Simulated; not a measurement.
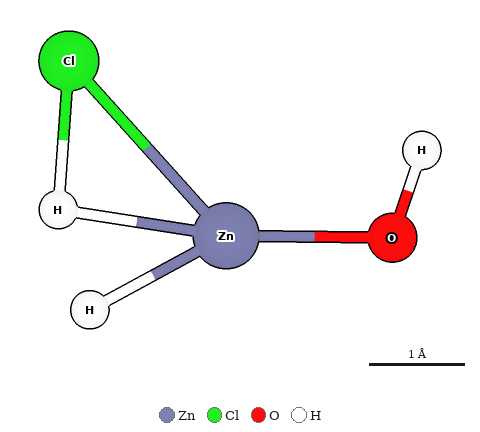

The input geometry (ball-and-stick view, seen at a tilt). Sticks mark near contacts.

Run report: ZnH₃ClO, molecular dynamics (part 1 of 4)

The run: molecular dynamics of ZnH₃ClO. Method and program: RKS PBE/def2-SVP.

It belongs to a series of runs on one base structure; here: dynamics from the highest image of the converged band.

Input file
```yaml
crystal:
  periodic: [false, false, false]
  atoms:
    - { symbol: Zn, position_ang: [-0.767842, -0.270989, -0.16667] }
    - { symbol: Cl, position_ang: [0.271489, -0.09756, 2.086253] }
    - { symbol: O, position_ang: [-0.082496, -0.411388, -1.815745] }
    - { symbol: H, position_ang: [0.892575, -0.418815, -1.7569] }
    - { symbol: H, position_ang: [-2.067493, -0.177633, 0.883372] }
    - { symbol: H, position_ang: [-1.223632, -0.127217, 1.595992] }
basis:
  gaussian: { orbitals: def2-SVP }
hamiltonian:
  xc: pbe
md:
  timestep: 0.5
  n_steps: 200
  ensemble: nve
  temperature: 100.0
  initial_velocities: maxwell_boltzmann
  seed: 7577
```

Launched with:
```bash
dft run input.yaml --threads 1 --pin off --max-ram 2048MiB --backend cpu --events-out ev --progress --plain --runs-dir out
```

The program's output
```
Engine: dft, aarch64-unknown-linux-gnu
Functional definition: PBE
  parameter kappa = 0.804
  parameter beta = 0.06672455060314922
  exchange = pbe_x(kappa = kappa, mu = beta*pi^2/3)
  correlation = pbe_c(beta = beta)
870 factors; their error is unknown
mean field evaluation 1: about -63001.2839 eV, gradient 7.5e1 eV
mean field evaluation 2: about -62884.0865 eV, gradient 2.0e2 eV
mean field evaluation 4: about -63009.7238 eV, gradient 2.5e1 eV
mean field evaluation 8: about -63010.6725 eV, gradient 1.5e-1 eV
mean field evaluation 16: about -63010.6320 eV, gradient 2.4e-4 eV
mean field -63010.63196378 eV, -2315.5980145284 hartree, gradient 4.7e-5 eV, S^2 0.000000; 0 other end points of the search recorded, 0 dependent functions left out
the calculation of the forces begins
reference -63010.63200698 eV, -2315.5980161162 hartree; 29, 29 occupied and 49, 49 virtual orbitals, 870 factors
md step     0: t =     0.00 fs  T =   100.0 K  F+E_penalty+E_count = -63010.63196378 eV  E_kin = 0.051704 eV  conserved = -63010.58025978 eV  (26 SCF iters)
these checks for a lower state are left out or cut short: starts, cluster_reference, orbital_swaps, neighbouring_geometries, increment
870 factors; their error is unknown
mean field -63010.63160446 eV, -2315.5980013237 hartree, gradient 2.3e-5 eV, S^2 0.000000; 0 other end points of the search recorded, 0 dependent functions left out
the calculation of the forces begins
reference -63010.63164766 eV, -2315.5980029115 hartree; 29, 29 occupied and 49, 49 virtual orbitals, 870 factors
md step     1: t =     0.50 fs  T =    99.3 K  F+E_penalty+E_count = -63010.63160446 eV  E_kin = 0.051348 eV  conserved = -63010.58025657 eV  (29 SCF iters)
[... from here on the SCF iterations and repeated set-up lines of each step are left out, up to the last step ...]
md step     2: t =     1.00 fs  T =    97.4 K  F+E_penalty+E_count = -63010.63060868 eV  E_kin = 0.050360 eV  conserved = -63010.58024870 eV  (30 SCF iters)
md step     3: t =     1.50 fs  T =    94.5 K  F+E_penalty+E_count = -63010.62909485 eV  E_kin = 0.048856 eV  conserved = -63010.58023905 eV  (29 SCF iters)
md step     4: t =     2.00 fs  T =    90.9 K  F+E_penalty+E_count = -63010.62721192 eV  E_kin = 0.046981 eV  conserved = -63010.58023048 eV  (29 SCF iters)
md step     5: t =     2.50 fs  T =    86.8 K  F+E_penalty+E_count = -63010.62509395 eV  E_kin = 0.044869 eV  conserved = -63010.58022487 eV  (29 SCF iters)
md step     6: t =     3.00 fs  T =    82.4 K  F+E_penalty+E_count = -63010.62283099 eV  E_kin = 0.042609 eV  conserved = -63010.58022215 eV  (30 SCF iters)
md step     7: t =     3.50 fs  T =    77.8 K  F+E_penalty+E_count = -63010.62046926 eV  E_kin = 0.040249 eV  conserved = -63010.58022040 eV  (29 SCF iters)
md step     8: t =     4.00 fs  T =    73.1 K  F+E_penalty+E_count = -63010.61803816 eV  E_kin = 0.037820 eV  conserved = -63010.58021771 eV  (29 SCF iters)
md step     9: t =     4.50 fs  T =    68.4 K  F+E_penalty+E_count = -63010.61558405 eV  E_kin = 0.035372 eV  conserved = -63010.58021233 eV  (29 SCF iters)
md step    10: t =     5.00 fs  T =    63.8 K  F+E_penalty+E_count = -63010.61319453 eV  E_kin = 0.032990 eV  conserved = -63010.58020434 eV  (30 SCF iters)
md step    11: t =     5.50 fs  T =    59.6 K  F+E_penalty+E_count = -63010.61099720 eV  E_kin = 0.030802 eV  conserved = -63010.58019536 eV  (29 SCF iters)
md step    12: t =     6.00 fs  T =    56.0 K  F+E_penalty+E_count = -63010.60913459 eV  E_kin = 0.028947 eV  conserved = -63010.58018777 eV  (29 SCF iters)
md step    13: t =     6.50 fs  T =    53.3 K  F+E_penalty+E_count = -63010.60772667 eV  E_kin = 0.027543 eV  conserved = -63010.58018373 eV  (30 SCF iters)
md step    14: t =     7.00 fs  T =    51.5 K  F+E_penalty+E_count = -63010.60683747 eV  E_kin = 0.026653 eV  conserved = -63010.58018420 eV  (30 SCF iters)
md step    15: t =     7.50 fs  T =    50.8 K  F+E_penalty+E_count = -63010.60646022 eV  E_kin = 0.026272 eV  conserved = -63010.58018853 eV  (30 SCF iters)
md step    16: t =     8.00 fs  T =    50.9 K  F+E_penalty+E_count = -63010.60652759 eV  E_kin = 0.026333 eV  conserved = -63010.58019467 eV  (30 SCF iters)
md step    17: t =     8.50 fs  T =    51.7 K  F+E_penalty+E_count = -63010.60694386 eV  E_kin = 0.026744 eV  conserved = -63010.58020007 eV  (27 SCF iters)
md step    18: t =     9.00 fs  T =    53.0 K  F+E_penalty+E_count = -63010.60762615 eV  E_kin = 0.027424 eV  conserved = -63010.58020230 eV  (31 SCF iters)
md step    19: t =     9.50 fs  T =    54.8 K  F+E_penalty+E_count = -63010.60853939 eV  E_kin = 0.028339 eV  conserved = -63010.58020071 eV  (30 SCF iters)
md step    20: t =    10.00 fs  T =    57.1 K  F+E_penalty+E_count = -63010.60970756 eV  E_kin = 0.029511 eV  conserved = -63010.58019637 eV  (30 SCF iters)
md step    21: t =    10.50 fs  T =    60.0 K  F+E_penalty+E_count = -63010.61119693 eV  E_kin = 0.031005 eV  conserved = -63010.58019202 eV  (30 SCF iters)
md step    22: t =    11.00 fs  T =    63.6 K  F+E_penalty+E_count = -63010.61307630 eV  E_kin = 0.032886 eV  conserved = -63010.58018993 eV  (30 SCF iters)
md step    23: t =    11.50 fs  T =    68.1 K  F+E_penalty+E_count = -63010.61537663 eV  E_kin = 0.035185 eV  conserved = -63010.58019187 eV  (30 SCF iters)
md step    24: t =    12.00 fs  T =    73.2 K  F+E_penalty+E_count = -63010.61806675 eV  E_kin = 0.037869 eV  conserved = -63010.58019747 eV  (30 SCF iters)
md step    25: t =    12.50 fs  T =    79.0 K  F+E_penalty+E_count = -63010.62106038 eV  E_kin = 0.040856 eV  conserved = -63010.58020436 eV  (31 SCF iters)
md step    26: t =    13.00 fs  T =    85.2 K  F+E_penalty+E_count = -63010.62425077 eV  E_kin = 0.044041 eV  conserved = -63010.58020990 eV  (30 SCF iters)
md step    27: t =    13.50 fs  T =    91.6 K  F+E_penalty+E_count = -63010.62755343 eV  E_kin = 0.047341 eV  conserved = -63010.58021198 eV  (30 SCF iters)
md step    28: t =    14.00 fs  T =    98.1 K  F+E_penalty+E_count = -63010.63093746 eV  E_kin = 0.050727 eV  conserved = -63010.58021037 eV  (30 SCF iters)
md step    29: t =    14.50 fs  T =   104.9 K  F+E_penalty+E_count = -63010.63442954 eV  E_kin = 0.054223 eV  conserved = -63010.58020658 eV  (30 SCF iters)
md step    30: t =    15.00 fs  T =   112.0 K  F+E_penalty+E_count = -63010.63809040 eV  E_kin = 0.057887 eV  conserved = -63010.58020298 eV  (30 SCF iters)
md step    31: t =    15.50 fs  T =   119.5 K  F+E_penalty+E_count = -63010.64197547 eV  E_kin = 0.061773 eV  conserved = -63010.58020210 eV  (30 SCF iters)
md step    32: t =    16.00 fs  T =   127.4 K  F+E_penalty+E_count = -63010.64609651 eV  E_kin = 0.065891 eV  conserved = -63010.58020579 eV  (30 SCF iters)
md step    33: t =    16.50 fs  T =   135.7 K  F+E_penalty+E_count = -63010.65039812 eV  E_kin = 0.070185 eV  conserved = -63010.58021281 eV  (30 SCF iters)
md step    34: t =    17.00 fs  T =   144.2 K  F+E_penalty+E_count = -63010.65476503 eV  E_kin = 0.074543 eV  conserved = -63010.58022211 eV  (30 SCF iters)
md step    35: t =    17.50 fs  T =   152.4 K  F+E_penalty+E_count = -63010.65904763 eV  E_kin = 0.078817 eV  conserved = -63010.58023085 eV  (27 SCF iters)
md step    36: t =    18.00 fs  T =   160.3 K  F+E_penalty+E_count = -63010.66310408 eV  E_kin = 0.082867 eV  conserved = -63010.58023671 eV  (30 SCF iters)
md step    37: t =    18.50 fs  T =   167.5 K  F+E_penalty+E_count = -63010.66683670 eV  E_kin = 0.086598 eV  conserved = -63010.58023874 eV  (30 SCF iters)
md step    38: t =    19.00 fs  T =   174.0 K  F+E_penalty+E_count = -63010.67020683 eV  E_kin = 0.089970 eV  conserved = -63010.58023692 eV  (30 SCF iters)
md step    39: t =    19.50 fs  T =   179.9 K  F+E_penalty+E_count = -63010.67322608 eV  E_kin = 0.092991 eV  conserved = -63010.58023520 eV  (30 SCF iters)
md step    40: t =    20.00 fs  T =   185.1 K  F+E_penalty+E_count = -63010.67591698 eV  E_kin = 0.095682 eV  conserved = -63010.58023527 eV  (30 SCF iters)
md step    41: t =    20.50 fs  T =   189.6 K  F+E_penalty+E_count = -63010.67827861 eV  E_kin = 0.098040 eV  conserved = -63010.58023841 eV  (30 SCF iters)
md step    42: t =    21.00 fs  T =   193.5 K  F+E_penalty+E_count = -63010.68026659 eV  E_kin = 0.100023 eV  conserved = -63010.58024387 eV  (30 SCF iters)
md step    43: t =    21.50 fs  T =   196.4 K  F+E_penalty+E_count = -63010.68180469 eV  E_kin = 0.101556 eV  conserved = -63010.58024913 eV  (30 SCF iters)
md step    44: t =    22.00 fs  T =   198.4 K  F+E_penalty+E_count = -63010.68282290 eV  E_kin = 0.102572 eV  conserved = -63010.58025126 eV  (30 SCF iters)
md step    45: t =    22.50 fs  T =   199.3 K  F+E_penalty+E_count = -63010.68330203 eV  E_kin = 0.103054 eV  conserved = -63010.58024818 eV  (29 SCF iters)
md step    46: t =    23.00 fs  T =   199.3 K  F+E_penalty+E_count = -63010.68330308 eV  E_kin = 0.103063 eV  conserved = -63010.58024002 eV  (29 SCF iters)
md step    47: t =    23.50 fs  T =   198.7 K  F+E_penalty+E_count = -63010.68296501 eV  E_kin = 0.102736 eV  conserved = -63010.58022889 eV  (29 SCF iters)
md step    48: t =    24.00 fs  T =   197.8 K  F+E_penalty+E_count = -63010.68247210 eV  E_kin = 0.102254 eV  conserved = -63010.58021770 eV  (29 SCF iters)
md step    49: t =    24.50 fs  T =   196.9 K  F+E_penalty+E_count = -63010.68200503 eV  E_kin = 0.101796 eV  conserved = -63010.58020942 eV  (29 SCF iters)
md step    50: t =    25.00 fs  T =   196.3 K  F+E_penalty+E_count = -63010.68169442 eV  E_kin = 0.101488 eV  conserved = -63010.58020596 eV  (29 SCF iters)
md step    51: t =    25.50 fs  T =   196.1 K  F+E_penalty+E_count = -63010.68159423 eV  E_kin = 0.101387 eV  conserved = -63010.58020716 eV  (29 SCF iters)
md step    52: t =    26.00 fs  T =   196.3 K  F+E_penalty+E_count = -63010.68168491 eV  E_kin = 0.101474 eV  conserved = -63010.58021093 eV  (29 SCF iters)
md step    53: t =    26.50 fs  T =   196.7 K  F+E_penalty+E_count = -63010.68190368 eV  E_kin = 0.101689 eV  conserved = -63010.58021471 eV  (29 SCF iters)
md step    54: t =    27.00 fs  T =   197.2 K  F+E_penalty+E_count = -63010.68218649 eV  E_kin = 0.101970 eV  conserved = -63010.58021632 eV  (27 SCF iters)
md step    55: t =    27.50 fs  T =   197.8 K  F+E_penalty+E_count = -63010.68250365 eV  E_kin = 0.102289 eV  conserved = -63010.58021494 eV  (29 SCF iters)
md step    56: t =    28.00 fs  T =   198.6 K  F+E_penalty+E_count = -63010.68287177 eV  E_kin = 0.102660 eV  conserved = -63010.58021172 eV  (29 SCF iters)
md step    57: t =    28.50 fs  T =   199.5 K  F+E_penalty+E_count = -63010.68333573 eV  E_kin = 0.103127 eV  conserved = -63010.58020919 eV  (29 SCF iters)
md step    58: t =    29.00 fs  T =   200.6 K  F+E_penalty+E_count = -63010.68393081 eV  E_kin = 0.103721 eV  conserved = -63010.58020962 eV  (29 SCF iters)
md step    59: t =    29.50 fs  T =   202.0 K  F+E_penalty+E_count = -63010.68464783 eV  E_kin = 0.104434 eV  conserved = -63010.58021368 eV  (29 SCF iters)
md step    60: t =    30.00 fs  T =   203.5 K  F+E_penalty+E_count = -63010.68542313 eV  E_kin = 0.105203 eV  conserved = -63010.58021985 eV  (29 SCF iters)
md step    61: t =    30.50 fs  T =   204.9 K  F+E_penalty+E_count = -63010.68616196 eV  E_kin = 0.105937 eV  conserved = -63010.58022490 eV  (29 SCF iters)
md step    62: t =    31.00 fs  T =   206.1 K  F+E_penalty+E_count = -63010.68678566 eV  E_kin = 0.106560 eV  conserved = -63010.58022607 eV  (29 SCF iters)
md step    63: t =    31.50 fs  T =   207.1 K  F+E_penalty+E_count = -63010.68727633 eV  E_kin = 0.107055 eV  conserved = -63010.58022179 eV  (28 SCF iters)
md step    64: t =    32.00 fs  T =   207.9 K  F+E_penalty+E_count = -63010.68769869 eV  E_kin = 0.107486 eV  conserved = -63010.58021316 eV  (28 SCF iters)
md step    65: t =    32.50 fs  T =   208.8 K  F+E_penalty+E_count = -63010.68818584 eV  E_kin = 0.107983 eV  conserved = -63010.58020287 eV  (22 SCF iters)
md step    66: t =    33.00 fs  T =   210.2 K  F+E_penalty+E_count = -63010.68889776 eV  E_kin = 0.108704 eV  conserved = -63010.58019416 eV  (22 SCF iters)
md step    67: t =    33.50 fs  T =   212.3 K  F+E_penalty+E_count = -63010.68997036 eV  E_kin = 0.109781 eV  conserved = -63010.58018953 eV  (22 SCF iters)
md step    68: t =    34.00 fs  T =   215.2 K  F+E_penalty+E_count = -63010.69147642 eV  E_kin = 0.111287 eV  conserved = -63010.58018971 eV  (22 SCF iters)
md step    69: t =    34.50 fs  T =   219.0 K  F+E_penalty+E_count = -63010.69341390 eV  E_kin = 0.113220 eV  conserved = -63010.58019350 eV  (22 SCF iters)
md step    70: t =    35.00 fs  T =   223.4 K  F+E_penalty+E_count = -63010.69572481 eV  E_kin = 0.115527 eV  conserved = -63010.58019826 eV  (22 SCF iters)
md step    71: t =    35.50 fs  T =   228.5 K  F+E_penalty+E_count = -63010.69833595 eV  E_kin = 0.118135 eV  conserved = -63010.58020144 eV  (28 SCF iters)
md step    72: t =    36.00 fs  T =   234.0 K  F+E_penalty+E_count = -63010.70120091 eV  E_kin = 0.121000 eV  conserved = -63010.58020096 eV  (28 SCF iters)
md step    73: t =    36.50 fs  T =   240.1 K  F+E_penalty+E_count = -63010.70432615 eV  E_kin = 0.124129 eV  conserved = -63010.58019760 eV  (28 SCF iters)
md step    74: t =    37.00 fs  T =   246.7 K  F+E_penalty+E_count = -63010.70776282 eV  E_kin = 0.127569 eV  conserved = -63010.58019364 eV  (28 SCF iters)
md step    75: t =    37.50 fs  T =   254.1 K  F+E_penalty+E_count = -63010.71157062 eV  E_kin = 0.131378 eV  conserved = -63010.58019223 eV  (27 SCF iters)
md step    76: t =    38.00 fs  T =   262.2 K  F+E_penalty+E_count = -63010.71576976 eV  E_kin = 0.135574 eV  conserved = -63010.58019560 eV  (28 SCF iters)
md step    77: t =    38.50 fs  T =   271.0 K  F+E_penalty+E_count = -63010.72030733 eV  E_kin = 0.140104 eV  conserved = -63010.58020379 eV  (28 SCF iters)
md step    78: t =    39.00 fs  T =   280.1 K  F+E_penalty+E_count = -63010.72505697 eV  E_kin = 0.144842 eV  conserved = -63010.58021459 eV  (28 SCF iters)
md step    79: t =    39.50 fs  T =   289.4 K  F+E_penalty+E_count = -63010.72985317 eV  E_kin = 0.149628 eV  conserved = -63010.58022468 eV  (28 SCF iters)
md step    80: t =    40.00 fs  T =   298.5 K  F+E_penalty+E_count = -63010.73454251 eV  E_kin = 0.154311 eV  conserved = -63010.58023125 eV  (28 SCF iters)
md step    81: t =    40.50 fs  T =   307.1 K  F+E_penalty+E_count = -63010.73902722 eV  E_kin = 0.158794 eV  conserved = -63010.58023307 eV  (28 SCF iters)
md step    82: t =    41.00 fs  T =   315.4 K  F+E_penalty+E_count = -63010.74328278 eV  E_kin = 0.163052 eV  conserved = -63010.58023119 eV  (28 SCF iters)
md step    83: t =    41.50 fs  T =   323.2 K  F+E_penalty+E_count = -63010.74734419 eV  E_kin = 0.167117 eV  conserved = -63010.58022759 eV  (28 SCF iters)
md step    84: t =    42.00 fs  T =   330.8 K  F+E_penalty+E_count = -63010.75127303 eV  E_kin = 0.171049 eV  conserved = -63010.58022452 eV  (28 SCF iters)
md step    85: t =    42.50 fs  T =   338.3 K  F+E_penalty+E_count = -63010.75512135 eV  E_kin = 0.174898 eV  conserved = -63010.58022325 eV  (27 SCF iters)
md step    86: t =    43.00 fs  T =   345.6 K  F+E_penalty+E_count = -63010.75890969 eV  E_kin = 0.178686 eV  conserved = -63010.58022388 eV  (25 SCF iters)
md step    87: t =    43.50 fs  T =   352.8 K  F+E_penalty+E_count = -63010.76262656 eV  E_kin = 0.182401 eV  conserved = -63010.58022508 eV  (25 SCF iters)
md step    88: t =    44.00 fs  T =   359.8 K  F+E_penalty+E_count = -63010.76624873 eV  E_kin = 0.186024 eV  conserved = -63010.58022503 eV  (25 SCF iters)
md step    89: t =    44.50 fs  T =   366.6 K  F+E_penalty+E_count = -63010.76977017 eV  E_kin = 0.189548 eV  conserved = -63010.58022239 eV  (25 SCF iters)
md step    90: t =    45.00 fs  T =   373.3 K  F+E_penalty+E_count = -63010.77322342 eV  E_kin = 0.193006 eV  conserved = -63010.58021726 eV  (25 SCF iters)
md step    91: t =    45.50 fs  T =   380.0 K  F+E_penalty+E_count = -63010.77667898 eV  E_kin = 0.196468 eV  conserved = -63010.58021145 eV  (25 SCF iters)
md step    92: t =    46.00 fs  T =   386.8 K  F+E_penalty+E_count = -63010.78021818 eV  E_kin = 0.200010 eV  conserved = -63010.58020790 eV  (25 SCF iters)
md step    93: t =    46.50 fs  T =   393.9 K  F+E_penalty+E_count = -63010.78388897 eV  E_kin = 0.203680 eV  conserved = -63010.58020929 eV  (25 SCF iters)
md step    94: t =    47.00 fs  T =   401.2 K  F+E_penalty+E_count = -63010.78766579 eV  E_kin = 0.207449 eV  conserved = -63010.58021643 eV  (25 SCF iters)
md step    95: t =    47.50 fs  T =   408.5 K  F+E_penalty+E_count = -63010.79143615 eV  E_kin = 0.211208 eV  conserved = -63010.58022805 eV  (25 SCF iters)
md step    96: t =    48.00 fs  T =   415.4 K  F+E_penalty+E_count = -63010.79502317 eV  E_kin = 0.214783 eV  conserved = -63010.58024058 eV  (27 SCF iters)
md step    97: t =    48.50 fs  T =   421.6 K  F+E_penalty+E_count = -63010.79823865 eV  E_kin = 0.217989 eV  conserved = -63010.58025007 eV  (25 SCF iters)
md step    98: t =    49.00 fs  T =   426.8 K  F+E_penalty+E_count = -63010.80094278 eV  E_kin = 0.220689 eV  conserved = -63010.58025386 eV  (25 SCF iters)
md step    99: t =    49.50 fs  T =   431.0 K  F+E_penalty+E_count = -63010.80308557 eV  E_kin = 0.222834 eV  conserved = -63010.58025131 eV  (25 SCF iters)
md step   100: t =    50.00 fs  T =   434.1 K  F+E_penalty+E_count = -63010.80471508 eV  E_kin = 0.224471 eV  conserved = -63010.58024395 eV  (25 SCF iters)
md step   101: t =    50.50 fs  T =   436.6 K  F+E_penalty+E_count = -63010.80595196 eV  E_kin = 0.225717 eV  conserved = -63010.58023487 eV  (25 SCF iters)
md step   102: t =    51.00 fs  T =   438.5 K  F+E_penalty+E_count = -63010.80694319 eV  E_kin = 0.226716 eV  conserved = -63010.58022704 eV  (25 SCF iters)
md step   103: t =    51.50 fs  T =   440.2 K  F+E_penalty+E_count = -63010.80781552 eV  E_kin = 0.227593 eV  conserved = -63010.58022215 eV  (25 SCF iters)
md step   104: t =    52.00 fs  T =   441.8 K  F+E_penalty+E_count = -63010.80864653 eV  E_kin = 0.228426 eV  conserved = -63010.58022052 eV  (25 SCF iters)
md step   105: t =    52.50 fs  T =   443.4 K  F+E_penalty+E_count = -63010.80946138 eV  E_kin = 0.229241 eV  conserved = -63010.58022071 eV  (25 SCF iters)
md step   106: t =    53.00 fs  T =   444.9 K  F+E_penalty+E_count = -63010.81025539 eV  E_kin = 0.230035 eV  conserved = -63010.58022056 eV  (25 SCF iters)
md step   107: t =    53.50 fs  T =   446.4 K  F+E_penalty+E_count = -63010.81102920 eV  E_kin = 0.230811 eV  conserved = -63010.58021806 eV  (27 SCF iters)
```

Time and hardware: the PBE/def2-SVP dynamics run behind this (6 atoms in its input) took 7 min on one thread of Arm Neoverse V1, with a peak memory of 0.16 GiB. The host was shared, and the program was a development build.
